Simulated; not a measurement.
# GeSiH$_{7}$O$_{2}$F: geometry relaxation (part 2 of 2)

GeSiH$_{7}$O$_{2}$F; RKS BHLYP/def2-SVP. The run did not end well. The input holds or restrains some coordinates. It belongs to a series of runs on one base structure; here: pulled along the bonds that form and break, towards end B.

Geometry of the input (Å):
```
Ge 0.0000  0.0000  0.0000
O  0.0000  0.0000  2.1200
H  -0.9095  -0.2814  2.4571
F  1.5842  0.0000  -0.5594
H  -0.7300  1.2648  -0.5162
O  -0.8337  -1.4443  -0.5894
H  -1.2883  -1.9100  0.1830
Si 1.3622  -2.0686  0.8230
H  0.5435  -3.2713  0.7008
H  2.5654  -2.2150  0.0091
H  1.7408  -1.8783  2.2202
H  0.6900  -1.0478  1.9692
```

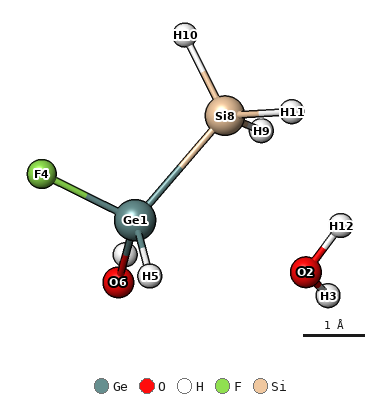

Figure 1. The geometry at step 14 of the log (ball-and-stick view, seen on its broad side; atoms are numbered from 1 in the order of the input).

### Trajectory as extended XYZ, continued
```
12
Properties=species:S:1:pos:R:3:forces:R:3 step=3 energy=-71299.74495
Ge    0.0641   -0.1314   -0.1772   -1.0277   0.0796   3.0689
O     0.0056   -0.0019    2.4076   -0.7428   0.3914   0.1017
H    -0.9126   -0.2858    2.4702    0.3868  -0.0292   0.2750
F     1.6560    0.0409   -0.6267    3.2784   2.1133  -2.9534
H    -0.7149    1.2446   -0.5066    0.8032  -1.1453   0.3603
O    -0.9017   -1.4777   -0.6260   -3.3291  -1.3075  -1.7783
H    -1.2768   -1.9036    0.1610    0.4469   0.1645  -0.8525
Si    1.3875   -2.1235    0.6187   -1.4098   1.1890   4.0827
H     0.5403   -3.2941    0.7002   -0.1113  -0.8756  -0.1423
H     2.6047   -2.2258   -0.0166    1.9218  -0.5310  -1.2486
H     1.7414   -1.8939    2.1897    0.0151  -0.5133  -1.4544
H     0.5310   -0.7997    2.2230   -0.2314   0.4643   0.5409
12
Properties=species:S:1:pos:R:3:forces:R:3 step=4 energy=-71300.56057
Ge    0.1204   -0.2109   -0.2248   -1.1937   0.4375   1.9847
O    -0.0297    0.0458    2.5749   -1.4771   1.1546  -0.0393
H    -0.9295   -0.2800    2.4824    0.1721   0.1855   0.3362
F     1.7135    0.0953   -0.7153    1.9833   1.5787  -2.3081
H    -0.6810    1.1945   -0.4948    0.9705  -1.4061   0.4602
O    -0.9855   -1.4947   -0.6826   -2.0925  -0.3219  -1.3262
H    -1.2755   -1.9173    0.1341    0.2010  -0.0848  -0.6233
Si    1.3783   -2.1178    0.5670   -0.6046   0.6585   4.2024
H     0.5417   -3.3114    0.6907   -0.0306  -0.4873  -0.3000
H     2.6382   -2.2412   -0.0443    1.1690  -0.4002  -0.9675
H     1.7411   -1.9055    2.1394   -0.1239  -0.3019  -1.5358
H     0.4927   -0.7086    2.3907    1.0265  -1.0126   0.1167
12
Properties=species:S:1:pos:R:3:forces:R:3 step=5 energy=-71301.69098
Ge    0.1814   -0.2867   -0.2184   -0.7818   0.5651  -0.0083
O    -0.1024    0.1215    2.6791    0.0140  -0.9063  -0.5999
H    -0.9640   -0.2752    2.5146    0.1330   0.2599   0.3284
F     1.7340    0.1793   -0.8836    0.1167   0.3710  -1.1204
H    -0.5923    1.0714   -0.4397    0.6017  -0.6928   0.6328
O    -1.0972   -1.4513   -0.7581   -0.3332   0.1380   0.2271
H    -1.2742   -1.9498    0.0583    0.0396   0.0267  -1.0660
Si    1.3933   -2.1186    0.6172    0.1793  -0.0570   2.6065
H     0.5479   -3.3297    0.6595    0.0211  -0.1028  -0.1913
H     2.6465   -2.2622   -0.0890    0.3476  -0.1828  -0.4658
H     1.7540   -1.9134    2.1080   -0.0418  -0.1505  -0.7831
H     0.4975   -0.6373    2.5695   -0.2962   0.7315   0.4399
12
Properties=species:S:1:pos:R:3:forces:R:3 step=6 energy=-71302.24594
Ge    0.2033   -0.3472   -0.2540    0.4664   1.4849   0.0008
O    -0.1405    0.1606    2.6505    0.7058  -1.7311  -0.1956
H    -0.9870   -0.2917    2.5759    0.1242   0.3021   0.2110
F     1.6821    0.1927   -1.0750   -0.4993  -0.3120  -0.5995
H    -0.5203    1.0037   -0.3168    0.2886  -0.1000   0.5815
O    -1.1255   -1.3708   -0.8110   -0.5226  -0.7556   0.1504
H    -1.2560   -1.9787   -0.0647   -0.1009   0.0716  -1.0649
Si    1.4096   -2.1057    0.7148    0.3964  -0.3509   0.8617
H     0.5521   -3.3187    0.6465    0.0380   0.0355   0.0624
H     2.6174   -2.2712   -0.1090    0.0480  -0.0844  -0.0212
H     1.7951   -1.9251    2.1493    0.0231  -0.0455  -0.1539
H     0.4942   -0.5999    2.7109   -0.9677   1.4855   0.1673
12
Properties=species:S:1:pos:R:3:forces:R:3 step=7 energy=-71302.60407
Ge    0.2415   -0.3386   -0.2664   -0.7700   0.3882  -0.6967
O    -0.1529    0.1592    2.6209    0.6192  -1.8832   0.1263
H    -1.0046   -0.2945    2.6514    0.2331   0.3923   0.1014
F     1.6316    0.1602   -1.2621   -0.8145  -0.4691  -0.1855
H    -0.4400    1.0228   -0.1676    0.2403  -0.1333   0.3916
O    -1.1854   -1.3471   -0.8658    1.0867   0.1729   0.7754
H    -1.2715   -2.0624   -0.2129   -0.0120   0.3832  -0.9156
Si    1.4274   -2.0760    0.7740    0.3156  -0.5384   0.0286
H     0.5612   -3.2855    0.6774    0.0235   0.1084   0.1359
H     2.6121   -2.2796   -0.0883    0.0163  -0.0238   0.1303
H     1.8253   -1.9189    2.1889    0.0489   0.0741   0.1038
H     0.4799   -0.5916    2.7678   -0.9870   1.5286   0.0044
12
Properties=species:S:1:pos:R:3:forces:R:3 step=8 energy=-71302.89889
Ge    0.2504   -0.3439   -0.2682   -0.6420   0.5203  -0.9558
O    -0.1829    0.1183    2.6232    0.6089  -1.6935   0.1960
H    -1.0312   -0.3316    2.7051    0.1810   0.3302   0.0709
F     1.5252    0.0911   -1.4167   -0.6162  -0.3896  -0.0594
H    -0.3595    1.0323   -0.0700    0.1958  -0.0534   0.3740
O    -1.1771   -1.2811   -0.9080    0.9103   0.0548   0.7043
H    -1.2710   -2.0391   -0.3154   -0.1012   0.2374  -0.7088
Si    1.4474   -2.0594    0.7874    0.3478  -0.5168   0.1082
H     0.5724   -3.2641    0.7494   -0.0051   0.0909   0.1204
H     2.6345   -2.3240   -0.0525    0.0145   0.0127   0.0702
H     1.8572   -1.8360    2.1907    0.0337   0.0369   0.0937
H     0.4593   -0.6145    2.7925   -0.9275   1.3701  -0.0138
12
Properties=species:S:1:pos:R:3:forces:R:3 step=9 energy=-71303.16638
Ge    0.2813   -0.3399   -0.3108   -0.4789   0.4066  -0.8662
O    -0.2792    0.0139    2.5823    0.5225  -1.4983   0.3675
H    -1.1053   -0.4291    2.8082    0.2271   0.3150  -0.0472
F     1.4498    0.0168   -1.5864   -0.5731  -0.3064   0.0760
H    -0.1915    1.0570    0.0224    0.1006   0.0120   0.2065
O    -1.1861   -1.1990   -0.9219    0.7174   0.1385   0.4624
H    -1.3175   -1.9996   -0.4058   -0.0207   0.1719  -0.4375
Si    1.4834   -2.0159    0.7938    0.3864  -0.6056   0.2400
H     0.5867   -3.2022    0.9158   -0.0054   0.1376   0.0688
H     2.6316   -2.4036   -0.0539    0.0000   0.0339   0.0309
H     1.9730   -1.6896    2.1567   -0.0114   0.0538  -0.0035
H     0.3983   -0.6605    2.8170   -0.8644   1.1411  -0.0980
12
Properties=species:S:1:pos:R:3:forces:R:3 step=10 energy=-71303.32760
Ge    0.3017   -0.3436   -0.3381   -0.0723   0.8129  -0.6652
O    -0.3014   -0.0612    2.5530    0.2828  -1.3642   0.6203
H    -1.1202   -0.4598    2.8819    0.4364   0.3491  -0.2005
F     1.3400   -0.0502   -1.7326   -0.4038  -0.1871   0.2875
H    -0.0985    1.0599    0.0865    0.1565  -0.0855   0.0169
O    -1.1674   -1.1404   -0.9214   -0.0093  -0.4553   0.3369
H    -1.2856   -2.0061   -0.5139   -0.0037   0.4120  -0.4258
Si    1.4899   -1.9890    0.8183    0.3989  -0.5254   0.2302
H     0.5611   -3.1464    0.9709    0.0491   0.0921   0.0531
H     2.6274   -2.4017   -0.0314    0.0356  -0.0516   0.0723
H     1.9862   -1.6321    2.1765   -0.0197   0.0242  -0.1199
H     0.3914   -0.6814    2.8679   -0.8504   0.9786  -0.2058
12
Properties=species:S:1:pos:R:3:forces:R:3 step=11 energy=-71303.42871
Ge    0.3273   -0.3242   -0.3591   -0.2271   0.5837  -0.6550
O    -0.3729   -0.1885    2.5248    0.5920  -1.0052   0.4839
H    -1.1797   -0.5715    2.8840    0.2523   0.1525  -0.1401
F     1.2665   -0.0935   -1.8238   -0.2197  -0.0768   0.1792
H     0.0273    1.0909    0.1022    0.0827  -0.0540  -0.0040
O    -1.1982   -1.0625   -0.8729    0.0733  -0.3152   0.3013
H    -1.3002   -1.9686   -0.5667    0.0128   0.3733  -0.2703
Si    1.5357   -1.9423    0.8104    0.3310  -0.6880   0.3612
H     0.5514   -3.0208    1.1227    0.0820   0.0641   0.0142
H     2.6289   -2.5403    0.0053   -0.0674   0.0995   0.0196
H     2.0942   -1.4782    2.1081    0.0029   0.0412  -0.0749
H     0.3443   -0.7525    2.8824   -0.9148   0.8250  -0.2153
12
Properties=species:S:1:pos:R:3:forces:R:3 step=12 energy=-71303.46583
Ge    0.3599   -0.3218   -0.3997   -0.7829   0.3936  -0.0624
O    -0.3901   -0.3406    2.4778    1.3513  -0.8760   0.8719
H    -1.2062   -0.6960    2.8271   -0.0053  -0.0306  -0.0149
F     1.1887   -0.1645   -1.9146    0.1614  -0.0288  -0.2080
H     0.1847    1.1078    0.0904    0.0206  -0.0542  -0.0569
O    -1.2418   -0.9578   -0.8247    0.1167  -0.8057   0.3159
H    -1.3241   -1.9136   -0.6699    0.0424   0.9254  -0.2482
Si    1.5150   -1.9148    0.8568    0.5091  -0.6684   0.3359
H     0.5767   -2.9969    1.3160    0.1991   0.2749  -0.1416
H     2.5719   -2.5297    0.0060   -0.0858   0.0068   0.1615
H     2.1589   -1.3207    2.0717   -0.0839  -0.1020  -0.2313
H     0.3310   -0.8033    2.9805   -1.4426   0.9651  -0.7220
12
Properties=species:S:1:pos:R:3:forces:R:3 step=13 energy=-71303.49408
Ge    0.3538   -0.3154   -0.4045   -0.2605   0.4352  -0.7366
O    -0.4184   -0.4339    2.4597    1.1346  -0.6193   0.9593
H    -1.1874   -0.8681    2.8399    0.2510   0.0955  -0.1374
F     1.1819   -0.2352   -1.9556   -0.1908  -0.0202   0.3693
H     0.2326    1.1305    0.0481    0.0115  -0.0280  -0.0276
O    -1.2739   -0.8892   -0.7893    0.1035  -0.4949   0.2002
H    -1.3679   -1.8451   -0.7092    0.0018   0.5320  -0.1397
Si    1.5284   -1.8847    0.8600    0.4362  -0.7515   0.3867
H     0.5537   -2.9110    1.3453    0.1891   0.1155  -0.0855
H     2.5973   -2.5848    0.0929   -0.1467   0.1260   0.0361
H     2.1688   -1.2497    2.0484   -0.0461  -0.0536  -0.1176
H     0.3557   -0.7654    2.9817   -1.4834   0.6633  -0.7072
12
Properties=species:S:1:pos:R:3:forces:R:3 step=14 energy=-71303.52547
Ge    0.3660   -0.3179   -0.4006   -0.3318   0.4999  -0.4789
O    -0.4413   -0.4300    2.4525    0.8328  -0.6123   0.8089
H    -1.2065   -0.9157    2.7786    0.3092   0.1686  -0.1738
F     1.1470   -0.2785   -1.9700   -0.1160  -0.0355   0.2149
H     0.2835    1.1386    0.0307    0.0137  -0.0489  -0.0238
O    -1.2864   -0.8574   -0.7076    0.0425  -0.4034   0.0607
H    -1.3832   -1.8139   -0.7134   -0.0058   0.4085  -0.0821
Si    1.5421   -1.8802    0.8708    0.4952  -0.7003   0.2968
H     0.5899   -2.9147    1.3680    0.1059   0.0762  -0.0693
H     2.6042   -2.5692    0.0877   -0.1046   0.0937   0.0466
H     2.1882   -1.2405    2.0501   -0.0368  -0.0240  -0.0788
H     0.3210   -0.7724    2.9707   -1.2044   0.5774  -0.5212
12
Properties=species:S:1:pos:R:3:forces:R:3 step=15 energy=-71303.50334 accepted=F
Ge    0.3383   -0.3320   -0.3800   -0.2087   0.5756  -0.2684
O    -0.3713   -0.3760    2.5011   -0.7844  -1.7637   0.7763
H    -1.1489   -0.9918    2.6084    1.4941   1.2655  -0.2301
F     1.1182   -0.3618   -1.9420   -0.0638  -0.0178  -0.0444
H     0.3019    1.1380    0.0160   -0.0293  -0.0821  -0.0184
O    -1.3328   -0.8227   -0.6639   -0.0487  -0.9630  -0.0458
H    -1.4337   -1.7766   -0.8208    0.0496   0.9275   0.0683
Si    1.5344   -1.8716    0.9008    0.5120  -0.4919   0.1960
H     0.6117   -2.9257    1.3882   -0.0014  -0.0247   0.0275
H     2.6060   -2.5247    0.1089   -0.0488   0.0148   0.0146
H     2.1659   -1.2095    2.0699    0.0259  -0.0460  -0.0375
H     0.3349   -0.7975    3.0307   -0.8963   0.6057  -0.4381
12
Properties=species:S:1:pos:R:3:forces:R:3 step=16 energy=-71303.54618
Ge    0.3597   -0.3213   -0.3874   -0.3786   0.4506  -0.3926
O    -0.4252   -0.4168    2.4723    0.7601  -0.5488   0.6824
H    -1.1921   -0.9164    2.7664    0.2073   0.1280  -0.1404
F     1.1233   -0.3135   -1.9610   -0.0305  -0.0049   0.0954
H     0.2795    1.1386    0.0298    0.0181  -0.0396  -0.0127
O    -1.2958   -0.8512   -0.6875   -0.0087  -0.3700   0.0291
H    -1.3837   -1.8000   -0.8099   -0.0037   0.3722  -0.0242
Si    1.5415   -1.8797    0.8835    0.4760  -0.6350   0.2392
H     0.6045   -2.9231    1.3812    0.0572   0.0554  -0.0383
H     2.5974   -2.5571    0.0876   -0.0507   0.0608   0.0305
H     2.1902   -1.2343    2.0545   -0.0071  -0.0176  -0.0343
H     0.3253   -0.7771    2.9880   -1.0393   0.5490  -0.4341
12
Properties=species:S:1:pos:R:3:forces:R:3 step=17 energy=-71303.56527
Ge    0.3426   -0.3424   -0.3777   -0.2352   0.4702  -0.2247
O    -0.4032   -0.3956    2.4936    0.7786  -0.4219   0.5037
H    -1.1756   -0.9217    2.7008    0.0422   0.0140  -0.0417
F     1.0929   -0.3546   -1.9542   -0.0491  -0.0535  -0.0306
H     0.3153    1.1187    0.0258   -0.0708   0.0516   0.0171
O    -1.3264   -0.8498   -0.6358    0.0080  -0.2029  -0.0253
H    -1.4156   -1.7669   -0.8984   -0.0193   0.2066   0.0052
Si    1.5463   -1.8743    0.9049    0.4532  -0.5628   0.0996
H     0.6250   -2.9389    1.3733    0.0242   0.0035   0.0488
H     2.6108   -2.5146    0.0969    0.0121  -0.0063   0.0166
H     2.1879   -1.2248    2.0747   -0.0170  -0.0156  -0.0047
H     0.3245   -0.7870    3.0134   -0.9270   0.5172  -0.3640
12
Properties=species:S:1:pos:R:3:forces:R:3 step=18 energy=-71303.58476
Ge    0.3500   -0.3458   -0.3638   -0.4446   0.4457  -0.2900
O    -0.3854   -0.3912    2.5096    0.6600  -0.6017   0.4921
H    -1.1813   -0.9241    2.5509    0.0658   0.0663  -0.0469
F     1.0363   -0.3926   -1.9697   -0.0609  -0.0605   0.0244
H     0.3188    1.1208    0.0150    0.0078   0.0665   0.0395
O    -1.3411   -0.8346   -0.5544    0.1395  -0.1601  -0.0250
H    -1.4511   -1.6983   -0.9526   -0.0176   0.1435   0.0251
Si    1.5735   -1.8639    0.9162    0.5402  -0.5746   0.2094
H     0.6721   -2.9107    1.4567   -0.0277  -0.0004  -0.0173
H     2.6236   -2.5389    0.1165   -0.0175   0.0174  -0.0136
H     2.2336   -1.1895    2.0601    0.0049   0.0238  -0.0211
H     0.2759   -0.8831    3.0329   -0.8501   0.6341  -0.3765
12
Properties=species:S:1:pos:R:3:forces:R:3 step=19 energy=-71303.54946 accepted=F
Ge    0.3593   -0.3461   -0.3372   -0.4713   0.3918  -0.3429
O    -0.3729   -0.3679    2.5371   -0.2853  -2.0164   0.4582
H    -1.1840   -0.9063    2.3547    1.2619   0.9112   0.2477
F     0.9632   -0.4473   -1.9771   -0.1070  -0.0170   0.1422
H     0.3389    1.1276    0.0214    0.0464   0.0510  -0.0057
O    -1.3427   -0.8444   -0.4421    0.0540  -0.8618  -0.5331
H    -1.4703   -1.6424   -0.9878    0.0925   0.8564   0.5582
Si    1.6050   -1.8549    0.9325    0.5699  -0.4957   0.2177
H     0.6999   -2.8844    1.5042    0.0026   0.0179  -0.0267
H     2.6333   -2.5457    0.1172   -0.0306   0.0104   0.0062
H     2.2830   -1.1535    2.0496    0.0086  -0.0216  -0.0291
H     0.2119   -0.9865    3.0449   -1.1418   1.1738  -0.6928
12
Properties=species:S:1:pos:R:3:forces:R:3 step=20 energy=-71303.59448
Ge    0.3673   -0.3415   -0.3459   -0.4827   0.4124  -0.2301
O    -0.4144   -0.3815    2.5146    0.4306  -0.8990   0.4429
H    -1.1993   -0.9413    2.4612    0.3304   0.2897  -0.0542
F     0.9778   -0.4418   -1.9804   -0.0599  -0.0175   0.0661
H     0.3544    1.1331    0.0157    0.0292   0.0237  -0.0140
O    -1.3288   -0.8422   -0.4599    0.0399  -0.4662  -0.2730
H    -1.4524   -1.6569   -0.9620    0.0335   0.4669   0.2472
Si    1.5999   -1.8589    0.9265    0.5179  -0.5123   0.1349
H     0.6833   -2.8935    1.4675    0.0134   0.0126   0.0030
H     2.6319   -2.5391    0.1087    0.0001   0.0015   0.0179
H     2.2712   -1.1736    2.0566   -0.0019  -0.0119   0.0087
H     0.2336   -0.9148    3.0147   -0.8503   0.7002  -0.3495
12
Properties=species:S:1:pos:R:3:forces:R:3 step=21 energy=-71303.60526
Ge    0.3587   -0.3445   -0.3335   -0.3691   0.4619  -0.2243
O    -0.3985   -0.3754    2.5332    0.3056  -1.0512   0.3439
H    -1.1816   -0.9199    2.3680    0.4032   0.3422   0.0429
F     0.9432   -0.4656   -1.9740   -0.0424  -0.0228   0.0037
H     0.3618    1.1363    0.0077    0.0020  -0.0013  -0.0039
O    -1.3361   -0.8498   -0.4286    0.0163  -0.2886  -0.1271
H    -1.4685   -1.6303   -0.9739    0.0100   0.2853   0.1639
Si    1.6117   -1.8503    0.9326    0.5333  -0.5189   0.1916
H     0.6970   -2.8850    1.4758    0.0002  -0.0043   0.0049
H     2.6450   -2.5333    0.1194   -0.0088   0.0101  -0.0085
H     2.2817   -1.1706    2.0667   -0.0023   0.0050  -0.0119
H     0.2100   -0.9635    3.0240   -0.8481   0.7825  -0.3753
12
Properties=species:S:1:pos:R:3:forces:R:3 step=22 energy=-71303.61698
Ge    0.3860   -0.3459   -0.3252   -0.3922   0.4656  -0.2088
O    -0.4190   -0.3875    2.5279    0.1146  -1.5113   0.2854
H    -1.2212   -0.8630    2.2374    0.7580   0.4753   0.1926
F     0.8641   -0.5063   -1.9989   -0.0526  -0.0322   0.1168
H     0.4104    1.1431   -0.0171    0.0268  -0.0026  -0.0190
O    -1.3127   -0.8547   -0.3093   -0.0580  -0.2724  -0.1787
H    -1.4923   -1.5767   -0.9179    0.0103   0.2558   0.1766
Si    1.6509   -1.8405    0.9423    0.5816  -0.4858   0.1772
H     0.7409   -2.8767    1.4905   -0.0074   0.0053  -0.0130
H     2.6795   -2.5184    0.1200    0.0100  -0.0072   0.0000
H     2.3205   -1.1555    2.0727   -0.0074   0.0099  -0.0212
H     0.1174   -1.0699    2.9950   -0.9837   1.0995  -0.5079
12
Properties=species:S:1:pos:R:3:forces:R:3 step=23 energy=-71303.63481
Ge    0.3827   -0.3469   -0.3008   -0.2613   0.4460  -0.2470
O    -0.4137   -0.4020    2.5546   -0.2427  -1.5984  -0.2625
H    -1.1594   -0.8101    2.0585    0.8286   0.5136   0.5866
F     0.8251   -0.5506   -1.9763   -0.0638  -0.0185   0.0243
H     0.4225    1.1485   -0.0287    0.0105   0.0025  -0.0044
O    -1.3196   -0.8497   -0.2432   -0.0353  -0.1501  -0.0239
H    -1.5271   -1.5419   -0.8737   -0.0143   0.1457   0.1150
Si    1.6708   -1.8319    0.9542    0.6069  -0.4244   0.2107
H     0.7592   -2.8677    1.5004    0.0088  -0.0033   0.0090
H     2.7006   -2.5065    0.1299   -0.0185   0.0046  -0.0093
H     2.3366   -1.1277    2.0744   -0.0065  -0.0305  -0.0206
H     0.0470   -1.1653    2.9681   -0.8124   1.1126  -0.3781
12
Properties=species:S:1:pos:R:3:forces:R:3 step=24 energy=-71303.66888
Ge    0.4214   -0.3425   -0.3045   -0.4107   0.3900  -0.1759
O    -0.4560   -0.4507    2.5265    0.0093  -1.4014  -0.0103
H    -1.2311   -0.7375    2.0065    0.6527   0.2221   0.3193
F     0.7584   -0.5994   -1.9983   -0.0471  -0.0139   0.1100
H     0.4853    1.1598   -0.0752    0.0323   0.0083  -0.0206
O    -1.2842   -0.8244   -0.1371   -0.0797  -0.1399  -0.1246
H    -1.5468   -1.5053   -0.7582   -0.0115   0.1350   0.0658
Si    1.7167   -1.8137    0.9592    0.6257  -0.4392   0.2121
H     0.8081   -2.8489    1.5116    0.0010   0.0009  -0.0193
H     2.7407   -2.4906    0.1303    0.0016  -0.0011  -0.0057
H     2.3857   -1.1127    2.0785   -0.0159   0.0031  -0.0286
H    -0.0736   -1.2861    2.8779   -0.7577   1.2362  -0.3223
12
Properties=species:S:1:pos:R:3:forces:R:3 step=25 energy=-71303.69711
Ge    0.4204   -0.3582   -0.2706   -0.4643   0.3824  -0.5698
O    -0.4913   -0.5172    2.5456    0.4149  -0.9788   0.1193
H    -1.2156   -0.7493    1.9520    0.0878   0.0084   0.0449
F     0.6897   -0.7402   -1.9634   -0.0381   0.0831   0.3120
H     0.5423    1.1609   -0.1513    0.0173  -0.0997   0.0031
O    -1.3028   -0.7869   -0.0884   -0.1528  -0.4241  -0.4199
H    -1.6308   -1.3339   -0.8178    0.2138   0.4326   0.4924
Si    1.7569   -1.7907    0.9923    0.5340  -0.4939   0.1872
H     0.8809   -2.8517    1.5535    0.0323   0.0324  -0.0310
H     2.7752   -2.4339    0.1297    0.0038   0.0034   0.0152
H     2.4273   -1.0749    2.0964   -0.0002   0.0341   0.0123
H    -0.1277   -1.3758    2.8394   -0.6485   1.0202  -0.1657
```

### Outcome

- outcome: not converged
- hardware: 4 threads of AMD EPYC (Zen 5), 32 GiB of memory available, shared host
- wall time: 23 s (CPU time 83 s)
- peak memory: 0.36 GiB

### What went wrong

The run did not converge: “geometry relaxation did not converge after 25 steps: max|allowed force component| = 1.02e0 eV/Å without the restraints, 4.92e-1 eV/Å with the forces of `relax.restrain` added, the figure compared with `relax.f_tol` (threshold 1.5e-1). Raise `relax.max_steps` over both its present limit and 25, loosen `relax.f_tol`, or start from a geometry closer to equilibrium …” Its last values aren't those of a finished run.
